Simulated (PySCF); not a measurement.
**Geometry relaxation, with input and output: C3H9ClOSi**

- system: C3H9ClOSi (chloro-methoxy-dimethylsilane)
- method: PBE0-D3(BJ)/def2-SVP geometry optimisation, gas phase (PySCF 2.14.0)

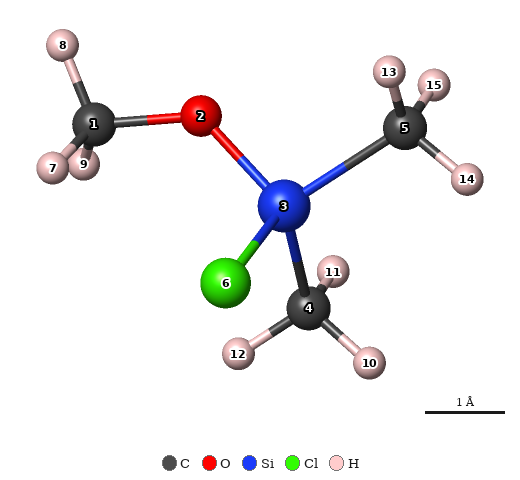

*The input geometry (ball-and-stick view, seen at a tilt; atoms are numbered from 1 in the order of the input).*

Bond lengths as drawn: Cl–Si 2.04 Å, C–H 1.08 to 1.09 Å, C–O 1.40 Å, C–Si 1.89 to 1.90 Å and O–Si 1.63 Å.

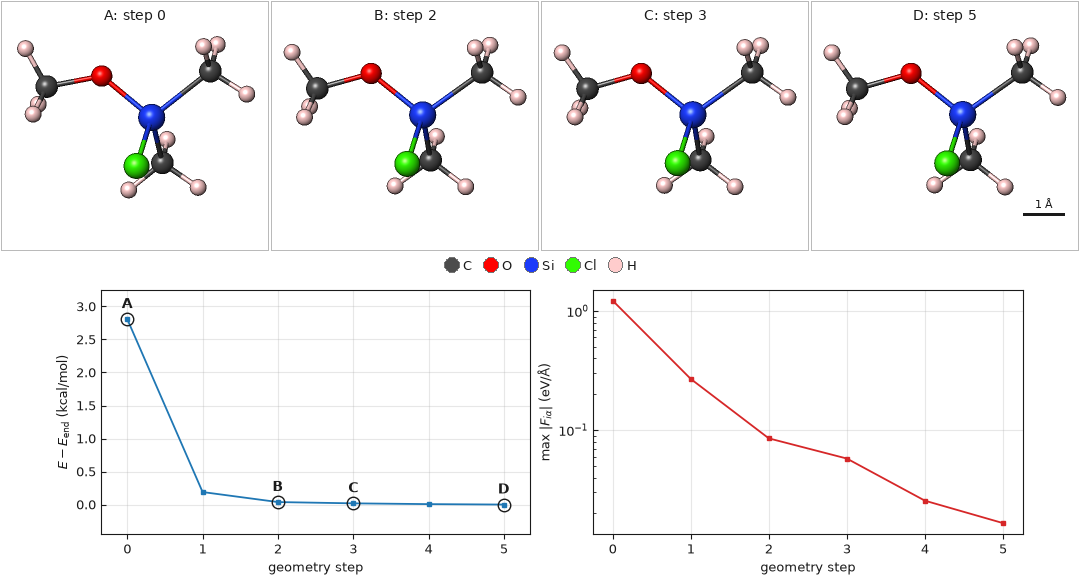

*Frames of the relaxation (ball-and-stick view, seen at a tilt) above the curves, on which the letters mark them (steps are counted from 0).*

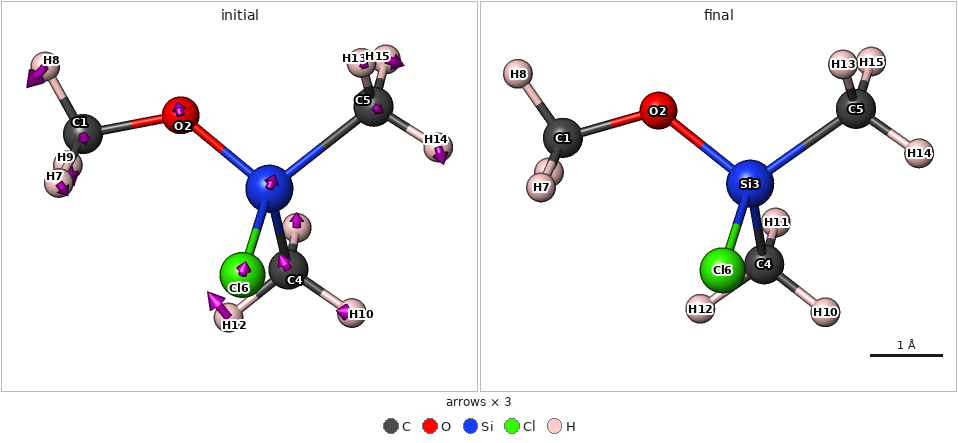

*Before (left) and after (right) the relaxation, at one scale (ball-and-stick view, seen at a tilt). The pink arrows give the displacements, magnified 3 times.*

H12 moves most after the best rigid fit: 0.16 Å. Largest moves by element: H 0.16 Å, C 0.09 Å, Si 0.08 Å, Cl 0.08 Å, O 0.07 Å. Distances before and after: Si3–Cl6 2.042 → 2.090 Å, Si3–C4 1.905 → 1.863 Å, Si3–C5 1.891 → 1.853 Å, O2–Si3 1.626 → 1.657 Å. Among the angles that change: C1–O2–Si3 129.8° → 125.8°, O2–Si3–C5 103.1° → 107.0°, C5–Si3–Cl6 111.3° → 109.0°. Over 5 geometry steps the energy falls by 2.81 kcal/mol. Largest force component: 1.2 eV/Å at the start, 0.017 eV/Å at the end. (Atoms are counted from 1 in the order of the input.)

The input and output of the run follow.

**Input**
```
{"job": {"xc": "PBE0", "basis": "def2-SVP", "d3": "d3bj", "grid": 1, "kind": "geom"}, "charge": 0, "multiplicity": 1}
C      2.302102     0.141049     0.415303
O      1.080191    -0.537452     0.307897
Si    -0.437504     0.047169     0.293450
C     -0.808887     1.147103    -1.216856
C     -1.498746    -1.517028     0.358169
Cl    -0.711428     1.199118     1.956879
H      2.284336     0.842060     1.252474
H      3.080582    -0.603523     0.581701
H      2.515800     0.690719    -0.503910
H     -1.851884     1.447210    -1.246619
H     -0.593243     0.620523    -2.142262
H     -0.210926     2.055451    -1.206617
H     -1.284343    -2.110655     1.241047
H     -2.553464    -1.264168     0.375856
H     -1.321413    -2.141597    -0.510338
```

The first line tells a small driver script what to run in PySCF; the rest is the geometry in Å.

Launch command:
```bash
OMP_NUM_THREADS=1 python <driver script> task.json out
```

**The program's output**
```
step   0  E = -943.89499522  max force = 0.023799
step   1  E = -943.89916748  max force = 0.005238
step   2  E = -943.89940938  max force = 0.001662
step   3  E = -943.89944022  max force = 0.001124
step   4  E = -943.89945901  max force = 0.000498
step   5  E = -943.89946958  max force = 0.000323
optimisation converged
```

**Trajectory as extended XYZ (Å, eV, eV/Å), 6 frames, from step=0 to step=5**
```
15
Properties=species:S:1:pos:R:3:forces:R:3 step=0 energy=-25684.69108
C     2.3021    0.1411    0.4153   -0.5945  -0.2731  -0.0714
O     1.0802   -0.5374    0.3079    0.8870  -0.2383  -0.0240
Si   -0.4375    0.0472    0.2934   -1.1279  -0.5925  -1.2238
C    -0.8089    1.1471   -1.2169    0.3083  -0.5577   0.8091
C    -1.4988   -1.5170    0.3582    0.2955   1.0003   0.0503
Cl   -0.7114    1.1991    1.9569   -0.1512   0.4302   0.6729
H     2.2843    0.8421    1.2525    0.1018   0.2651   0.3037
H     3.0806   -0.6035    0.5817    0.3453  -0.1184   0.0494
H     2.5158    0.6907   -0.5039    0.2254   0.2311  -0.2995
H    -1.8519    1.4472   -1.2466   -0.5311   0.1087   0.0977
H    -0.5932    0.6205   -2.1423    0.1363  -0.3425  -0.4066
H    -0.2109    2.0554   -1.2066    0.2909   0.3804   0.0817
H    -1.2843   -2.1107    1.2410    0.2036  -0.1848   0.4655
H    -2.5535   -1.2642    0.3759   -0.5771   0.1364   0.0111
H    -1.3214   -2.1416   -0.5103    0.1877  -0.2449  -0.5162
15
Properties=species:S:1:pos:R:3:forces:R:3 step=1 energy=-25684.80461
C     2.2864    0.1587    0.4011    0.0646   0.0017  -0.0068
O     1.1172   -0.5996    0.2810   -0.2093  -0.0994   0.0487
Si   -0.4401   -0.0291    0.2663    0.0164   0.2694   0.1147
C    -0.7095    1.1084   -1.1910   -0.0990  -0.0273  -0.0007
C    -1.5988   -1.4802    0.3398    0.1437  -0.0786  -0.0579
Cl   -0.7160    1.1225    2.0055    0.0318  -0.1302  -0.1979
H     2.2362    0.8625    1.2511   -0.0193  -0.0160  -0.0071
H     3.1321   -0.5266    0.5708   -0.0141   0.0396  -0.0038
H     2.4975    0.7390   -0.5163   -0.0120  -0.0042   0.0159
H    -1.7550    1.4538   -1.2299    0.0246  -0.0083   0.0144
H    -0.4891    0.5832   -2.1348    0.0035  -0.0143   0.0289
H    -0.0681    2.0017   -1.1384    0.0187  -0.0414   0.0497
H    -1.3996   -2.0831    1.2392    0.0145   0.0270  -0.0188
H    -2.6536   -1.1679    0.3620    0.0418   0.0863   0.0027
H    -1.4481   -2.1225   -0.5429   -0.0060  -0.0042   0.0180
15
Properties=species:S:1:pos:R:3:forces:R:3 step=2 energy=-25684.81119
C     2.2730    0.1771    0.4169    0.0464   0.0197   0.0099
O     1.1133   -0.5980    0.2970   -0.0490   0.0476  -0.0099
Si   -0.4436   -0.0273    0.2715    0.0577  -0.0131   0.0150
C    -0.7424    1.1283   -1.1560    0.0308   0.0530  -0.0854
C    -1.5462   -1.5150    0.2779   -0.0845  -0.0568   0.0657
Cl   -0.7471    1.0801    2.0193   -0.0024  -0.0494  -0.0437
H     2.2127    0.8771    1.2701   -0.0082  -0.0190  -0.0187
H     3.1313   -0.4926    0.5835   -0.0230   0.0133  -0.0028
H     2.4745    0.7646   -0.4985   -0.0165  -0.0106   0.0224
H    -1.7880    1.4755   -1.1711    0.0369  -0.0176   0.0194
H    -0.5344    0.6149   -2.1097   -0.0102   0.0215   0.0322
H    -0.0945    2.0173   -1.0934   -0.0225  -0.0333   0.0022
H    -1.3417   -2.1317    1.1670   -0.0116   0.0135  -0.0331
H    -2.6071   -1.2188    0.2977    0.0440  -0.0132   0.0007
H    -1.3715   -2.1326   -0.6181    0.0120   0.0445   0.0261
15
Properties=species:S:1:pos:R:3:forces:R:3 step=3 energy=-25684.81203
C     2.2628    0.1798    0.4348   -0.0181  -0.0091  -0.0038
O     1.1064   -0.6001    0.3035    0.0367   0.0133   0.0075
Si   -0.4472   -0.0274    0.2588    0.0298  -0.0578  -0.0130
C    -0.7126    1.1151   -1.1873   -0.0255   0.0019   0.0032
C    -1.5609   -1.5076    0.2934   -0.0181   0.0042  -0.0346
Cl   -0.7646    1.0888    1.9914   -0.0070   0.0440   0.0390
H     2.1929    0.8718    1.2925   -0.0002   0.0009   0.0032
H     3.1226   -0.4865    0.5997    0.0044  -0.0058   0.0016
H     2.4632    0.7752   -0.4745    0.0018   0.0068  -0.0002
H    -1.7529    1.4736   -1.2130    0.0007   0.0099  -0.0063
H    -0.5009    0.5925   -2.1334    0.0002  -0.0016  -0.0016
H    -0.0551    1.9952   -1.1211    0.0007  -0.0007   0.0005
H    -1.3534   -2.1174    1.1848    0.0043   0.0051   0.0058
H    -2.6177   -1.2025    0.3173   -0.0032  -0.0070   0.0004
H    -1.3949   -2.1309   -0.5989   -0.0065  -0.0043  -0.0016
15
Properties=species:S:1:pos:R:3:forces:R:3 step=4 energy=-25684.81254
C     2.2634    0.1741    0.4490   -0.0075  -0.0042  -0.0091
O     1.1089   -0.6059    0.3048    0.0114  -0.0099   0.0071
Si   -0.4447   -0.0345    0.2580   -0.0147   0.0240  -0.0256
C    -0.7066    1.1260   -1.1760   -0.0030  -0.0226   0.0093
C    -1.5673   -1.5093    0.2658    0.0239   0.0065   0.0083
Cl   -0.7667    1.0739    1.9979   -0.0040   0.0031   0.0151
H     2.1879    0.8596    1.3112   -0.0021   0.0005   0.0078
H     3.1228   -0.4929    0.6134    0.0051  -0.0043   0.0020
H     2.4678    0.7766   -0.4547    0.0040   0.0059  -0.0003
H    -1.7447    1.4904   -1.1973   -0.0084   0.0063  -0.0009
H    -0.4986    0.6115   -2.1271    0.0003  -0.0010  -0.0126
H    -0.0447    2.0019   -1.1024    0.0077   0.0057   0.0028
H    -1.3667   -2.1291    1.1519   -0.0031  -0.0107   0.0060
H    -2.6225   -1.2001    0.2884   -0.0099   0.0059  -0.0006
H    -1.3996   -2.1234   -0.6320    0.0003  -0.0052  -0.0093
15
Properties=species:S:1:pos:R:3:forces:R:3 step=5 energy=-25684.81283
C     2.2637    0.1820    0.4627    0.0089   0.0028  -0.0032
O     1.1119   -0.5989    0.3058   -0.0081   0.0013  -0.0008
Si   -0.4439   -0.0328    0.2528   -0.0156   0.0052   0.0084
C    -0.7128    1.1189   -1.1864    0.0114   0.0044   0.0056
C    -1.5599   -1.5126    0.2636    0.0068   0.0001   0.0077
Cl   -0.7727    1.0797    1.9911    0.0024  -0.0106  -0.0166
H     2.1822    0.8596    1.3310   -0.0023  -0.0034   0.0010
H     3.1238   -0.4847    0.6258   -0.0014   0.0015   0.0000
H     2.4721    0.7936   -0.4342    0.0003   0.0014   0.0028
H    -1.7508    1.4844   -1.2050   -0.0008  -0.0006   0.0019
H    -0.5086    0.6011   -2.1368   -0.0005  -0.0016  -0.0003
H    -0.0499    1.9949   -1.1187   -0.0003   0.0010  -0.0034
H    -1.3575   -2.1326    1.1494   -0.0012  -0.0027  -0.0005
H    -2.6165   -1.2066    0.2867   -0.0003   0.0013  -0.0013
H    -1.3915   -2.1261   -0.6350    0.0004  -0.0001  -0.0012
```

**Key numbers**

- outcome: converged
- total energy: −943.899470 hartree
- dipole moment: 1.74 D
- point group: C1
- hardware: 1 CPU thread, shared host
- wall time: 49 s
- peak memory: 0.59 GiB

Hardware used: one thread of Arm Neoverse V2. The machine was shared with other jobs.
